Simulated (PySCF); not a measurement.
## Run report: CH₃ClFNbS, energy and gradient calculation

The run: energy and gradient calculation of CH₃ClFNbS, SMILES [CH3][Nb]([F])(=[S])[Cl]. Method and program: HF/def2-SVP, RHF, core potentials def2-svp (PySCF 2.14.0).

The geometry comes from this level: PBE0-D4/def2-TZVP. Figures and captions count atoms from 1; the log counts them from 0 in places.

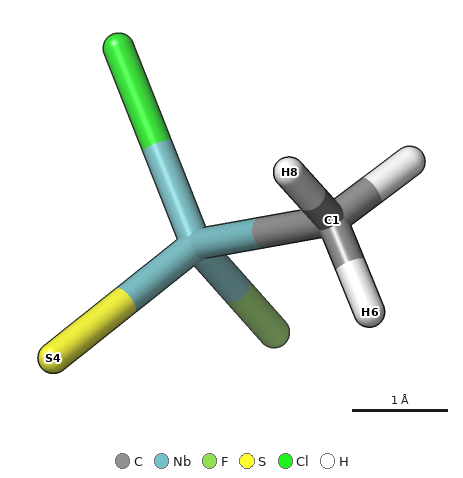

The input geometry (stick view, seen at a tilt; atoms are numbered from 1 in the order of the input). Sticks mark near contacts.

Input file (input.py)
```python
import pyscf.grad
from pyscf import gto

mol = gto.M(
    atom='''
C     -1.726454    -0.341474     1.194496
Nb     1.624409     0.139840    -0.941651
F      3.939134    -2.237814     0.174044
S      0.461093    -0.674632    -4.699749
Cl     2.792826     4.262088    -0.566918
H     -2.443416    -2.271262     1.011381
H     -1.284069     0.050267     3.180976
H     -3.189291     0.964894     0.542162
''',
    max_memory=1860,
    verbose=4,
    basis='def2-svp',
    spin=0,
    unit='bohr',
    ecp={'Nb': 'def2-svp'},
)

myscf = mol.RHF()
myscf.conv_tol = 1e-10
myscf.kernel()
if not myscf.converged:
    myscf = myscf.newton().run(myscf.mo_coeff, myscf.mo_occ)

e_tot = myscf.e_tot
print('E = %.10f Eh' % e_tot)
grad = myscf.Gradients().kernel()
dip = myscf.dip_moment()
pop, q = myscf.mulliken_pop()
```

Machine: 1 thread of Arm Neoverse V2, 24 GiB of memory available, shared host.

Run as:
```bash
OMP_NUM_THREADS=1 python input.py
```

Output
```
PySCF version 2.14.0

[INPUT] num. atoms = 8
[INPUT] num. electrons = 64
[INPUT] charge = 0
[INPUT] spin (= nelec alpha-beta = 2S) = 0
[INPUT] symmetry False subgroup None
[INPUT] Mole.unit = bohr
[INPUT] Symbol           X                Y                Z      unit          X                Y                Z       unit  Magmom
[INPUT]  1 C     -0.913600112502  -0.180700258922   0.632100061735 AA   -1.726454000000  -0.341474000000   1.194496000000 Bohr   0.0
[INPUT]  2 Nb     0.859600224013   0.074000141175  -0.498300249840 AA    1.624409000000   0.139840000000  -0.941651000000 Bohr   0.0
[INPUT]  3 F      2.084499943560  -1.184200171078   0.092100118497 AA    3.939134000000  -2.237814000000   0.174044000000 Bohr   0.0
[INPUT]  4 S      0.243999907715  -0.356999880157  -2.487000067844 AA    0.461093000000  -0.674632000000  -4.699749000000 Bohr   0.0
[INPUT]  5 Cl     1.477899873265   2.255399840536  -0.300000086060 AA    2.792826000000   4.262088000000  -0.566918000000 Bohr   0.0
[INPUT]  6 H     -1.293000063997  -1.201900090429   0.535199776757 AA   -2.443416000000  -2.271262000000   1.011381000000 Bohr   0.0
[INPUT]  7 H     -0.679500052049   0.026600150861   1.683300007683 AA   -1.284069000000   0.050267000000   3.180976000000 Bohr   0.0
[INPUT]  8 H     -1.687700116192   0.510599915753   0.286899775027 AA   -3.189291000000   0.964894000000   0.542162000000 Bohr   0.0

nuclear repulsion = 316.420985382616
number of shells = 48
number of NR pGTOs = 198
number of NR cGTOs = 110
basis = def2-svp
ecp = {'Nb': 'def2-svp'}

******** <class 'pyscf.scf.hf.RHF'> ********
method = RHF
initial guess = minao
damping factor = 0
level_shift factor = 0
DIIS = <class 'pyscf.scf.diis.CDIIS'>
diis_start_cycle = 1
diis_space = 8
diis_damp = 0
SCF conv_tol = 1e-10
SCF conv_tol_grad = None
SCF max_cycles = 50
direct_scf = True
direct_scf_tol = 1e-13
Set gradient conv threshold to 1e-05
Initial guess from minao.
init E= -1044.95384864567
  HOMO = -0.570025465055022  LUMO = -0.424590972556952  gap/eV = 3.95747
cycle= 1 E= -1051.68811781421  delta_E= -6.73  |g|= 1.44  |ddm|=  4.2
  HOMO = -0.286382941298363  LUMO = 0.0872822379184086  gap/eV = 10.16795
cycle= 2 E= -1051.75834965129  delta_E= -0.0702  |g|= 1.27  |ddm|= 3.03
  HOMO = -0.362594686786693  LUMO = 0.0150861943817833  gap/eV = 10.27722
cycle= 3 E= -1052.22145392019  delta_E= -0.463  |g|= 0.117  |ddm|= 1.85
  HOMO = -0.400754945109914  LUMO = 0.0281024885252701  gap/eV = 11.66981
cycle= 4 E= -1052.22574360633  delta_E= -0.00429  |g|= 0.0812  |ddm|= 0.221
  HOMO = -0.394903155711065  LUMO = 0.0264683467737718  gap/eV = 11.46610
cycle= 5 E= -1052.22743908216  delta_E= -0.0017  |g|= 0.0194  |ddm|= 0.0955
  HOMO = -0.392857336760872  LUMO = 0.0274626920942863  gap/eV = 11.43749
cycle= 6 E= -1052.22767621717  delta_E= -0.000237  |g|= 0.00734  |ddm|= 0.0423
  HOMO = -0.393851251766947  LUMO = 0.0269312371010352  gap/eV = 11.45007
cycle= 7 E= -1052.22774489085  delta_E= -6.87e-05  |g|= 0.00357  |ddm|= 0.0242
  HOMO = -0.393341451761632  LUMO = 0.0274452043627483  gap/eV = 11.45019
cycle= 8 E= -1052.22776486396  delta_E= -2e-05  |g|= 0.00156  |ddm|= 0.0137
  HOMO = -0.393382515052158  LUMO = 0.0277490567177488  gap/eV = 11.45957
cycle= 9 E= -1052.22776899954  delta_E= -4.14e-06  |g|= 0.000508  |ddm|= 0.00739
  HOMO = -0.393389244805778  LUMO = 0.0277570868295297  gap/eV = 11.45998
cycle= 10 E= -1052.22776941831  delta_E= -4.19e-07  |g|= 0.000237  |ddm|= 0.00226
  HOMO = -0.393395871212898  LUMO = 0.027742914300479  gap/eV = 11.45977
cycle= 11 E= -1052.22776949882  delta_E= -8.05e-08  |g|= 9.86e-05  |ddm|= 0.000915
  HOMO = -0.393393100960794  LUMO = 0.0277527221718326  gap/eV = 11.45996
cycle= 12 E= -1052.22776951295  delta_E= -1.41e-08  |g|= 4.13e-05  |ddm|= 0.000376
  HOMO = -0.393396844438766  LUMO = 0.0277473779293118  gap/eV = 11.45992
cycle= 13 E= -1052.22776951537  delta_E= -2.42e-09  |g|= 1.5e-05  |ddm|= 0.000171
  HOMO = -0.393396015159257  LUMO = 0.0277491787165616  gap/eV = 11.45994
cycle= 14 E= -1052.22776951568  delta_E= -3.12e-10  |g|= 7.2e-06  |ddm|= 4.71e-05
  HOMO = -0.393395671693864  LUMO = 0.027749722973927  gap/eV = 11.45995
cycle= 15 E= -1052.22776951577  delta_E= -8.98e-11  |g|= 4.13e-06  |ddm|= 2.51e-05
  HOMO = -0.393395662175175  LUMO = 0.0277498722872387  gap/eV = 11.45995
```

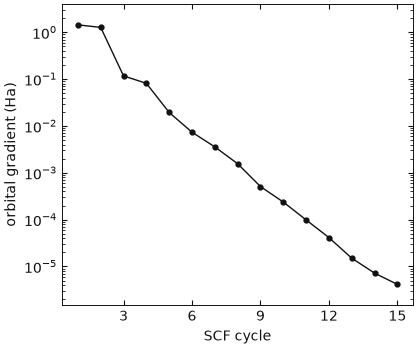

Convergence of the self-consistent field: orbital gradient against the SCF cycle. The residual falls at every step.

```
Extra cycle  E= -1052.22776951579  delta_E= -1.84e-11  |g|= 2.89e-06  |ddm|= 9.31e-06
converged SCF energy = -1052.22776951579
E = -1052.2277695158 Eh

******** <class 'pyscf.grad.rhf.Gradients'> for <class 'pyscf.scf.hf.RHF'> ********
unit = Eh/Bohr
--------------- RHF gradients ---------------
         x                y                z
0 C     0.0047145358     0.0003684524    -0.0035158011
1 Nb     0.0026247755     0.0128010762     0.0181933912
2 F    -0.0012402536     0.0005705565    -0.0030698718
3 S    -0.0019440908    -0.0013342908    -0.0069935003
4 Cl    -0.0039732592    -0.0125117803    -0.0031710579
5 H    -0.0004627679    -0.0006582207    -0.0006523561
6 H     0.0007146938     0.0002938745     0.0001773348
7 H    -0.0004336337     0.0004703322    -0.0009681387
----------------------------------------------
Dipole moment(X, Y, Z, Debye): -1.22820,  0.22628,  2.26753
 ** Mulliken pop  **
pop of  0 C 1s            1.98901
pop of  0 C 2s            0.84683
pop of  0 C 3s            0.34126
pop of  0 C 2px           0.69600
pop of  0 C 2py           0.67685
pop of  0 C 2pz           0.67383
pop of  0 C 3px           0.42223
pop of  0 C 3py           0.38715
pop of  0 C 3pz           0.37688
pop of  0 C 3dxy          0.00490
pop of  0 C 3dyz          0.00223
pop of  0 C 3dz^2         0.00726
pop of  0 C 3dxz          0.00393
pop of  0 C 3dx2-y2       0.00405
pop of  1 Nb 4s          -0.34282
pop of  1 Nb 5s           1.68218
pop of  1 Nb 6s           0.70570
pop of  1 Nb 7s           0.33301
pop of  1 Nb 8s          -0.02998
pop of  1 Nb 4px          1.99969
pop of  1 Nb 4py          2.00652
pop of  1 Nb 4pz          1.98952
pop of  1 Nb 5px          0.16110
pop of  1 Nb 5py          0.13627
pop of  1 Nb 5pz          0.14140
pop of  1 Nb 6px          0.06447
pop of  1 Nb 6py          0.03811
pop of  1 Nb 6pz          0.04018
pop of  1 Nb 4dxy         0.27532
pop of  1 Nb 4dyz         0.38118
pop of  1 Nb 4dz^2        0.57209
pop of  1 Nb 4dxz         0.65370
pop of  1 Nb 4dx2-y2      0.41464
pop of  1 Nb 5dxy         0.08198
pop of  1 Nb 5dyz         0.15385
pop of  1 Nb 5dz^2        0.09081
pop of  1 Nb 5dxz         0.12234
pop of  1 Nb 5dx2-y2      0.08696
pop of  1 Nb 4f-3         0.01413
pop of  1 Nb 4f-2         0.01244
pop of  1 Nb 4f-1         0.01412
pop of  1 Nb 4f+0         0.01661
pop of  1 Nb 4f+1         0.01421
pop of  1 Nb 4f+2         0.01183
pop of  1 Nb 4f+3         0.01531
pop of  2 F 1s            1.99146
pop of  2 F 2s            1.11662
pop of  2 F 3s            0.85039
pop of  2 F 2px           1.10034
pop of  2 F 2py           1.10479
pop of  2 F 2pz           1.11524
pop of  2 F 3px           0.73139
pop of  2 F 3py           0.72879
pop of  2 F 3pz           0.75134
pop of  2 F 3dxy          0.00136
pop of  2 F 3dyz          0.00076
pop of  2 F 3dz^2         0.00057
pop of  2 F 3dxz          0.00069
pop of  2 F 3dx2-y2       0.00108
pop of  3 S 1s            1.99949
pop of  3 S 2s            1.99177
pop of  3 S 3s            1.20111
pop of  3 S 4s            0.68384
pop of  3 S 2px           1.97893
pop of  3 S 2py           1.97944
pop of  3 S 2pz           1.97986
pop of  3 S 3px           0.55170
pop of  3 S 3py           0.57057
pop of  3 S 3pz           0.60483
pop of  3 S 4px           0.90307
pop of  3 S 4py           0.95407
pop of  3 S 4pz           0.78886
pop of  3 S 3dxy          0.00179
pop of  3 S 3dyz          0.01190
pop of  3 S 3dz^2         0.01449
pop of  3 S 3dxz          0.01294
pop of  3 S 3dx2-y2       0.00188
pop of  4 Cl 1s           1.99946
pop of  4 Cl 2s           1.99152
pop of  4 Cl 3s           1.20685
pop of  4 Cl 4s           0.75124
pop of  4 Cl 2px          1.98078
pop of  4 Cl 2py          1.97987
pop of  4 Cl 2pz          1.98111
pop of  4 Cl 3px          0.70142
pop of  4 Cl 3py          0.67675
pop of  4 Cl 3pz          0.71491
pop of  4 Cl 4px          1.13572
pop of  4 Cl 4py          1.02571
pop of  4 Cl 4pz          1.14730
pop of  4 Cl 3dxy         0.00492
pop of  4 Cl 3dyz         0.00396
pop of  4 Cl 3dz^2        0.00258
pop of  4 Cl 3dxz         0.00042
pop of  4 Cl 3dx2-y2      0.00616
pop of  5 H 1s            0.72591
pop of  5 H 2s            0.13173
pop of  5 H 2px           0.00666
pop of  5 H 2py           0.01632
pop of  5 H 2pz           0.00437
pop of  6 H 1s            0.73349
pop of  6 H 2s            0.14432
pop of  6 H 2px           0.00545
pop of  6 H 2py           0.00418
pop of  6 H 2pz           0.01735
pop of  7 H 1s            0.72591
pop of  7 H 2s            0.13157
pop of  7 H 2px           0.01215
pop of  7 H 2py           0.00946
pop of  7 H 2pz           0.00583
 ** Mulliken atomic charges  **
charge of    0C =     -0.43242
charge of    1Nb =      1.14314
charge of    2F =     -0.49483
charge of    3S =     -0.23052
charge of    4Cl =     -0.31068
charge of    5H =      0.11501
charge of    6H =      0.09521
charge of    7H =      0.11508
```

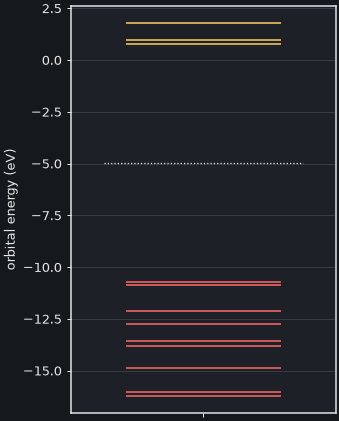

Orbital energies near the frontier; the dotted line parts filled from empty levels, and levels within 0.02 eV of each other stand side by side. Highest filled −10.70 eV, lowest empty 0.76 eV, 11.46 eV apart.

Results in brief

- outcome: converged
- total energy: −1052.227770 hartree
- basis functions: 110
- largest force: 1.152 eV/Å
- HOMO: −10.70 eV
- LUMO: 0.76 eV
- dipole moment: 2.59 D
- wall time: 11 s
- peak memory: 0.26 GiB
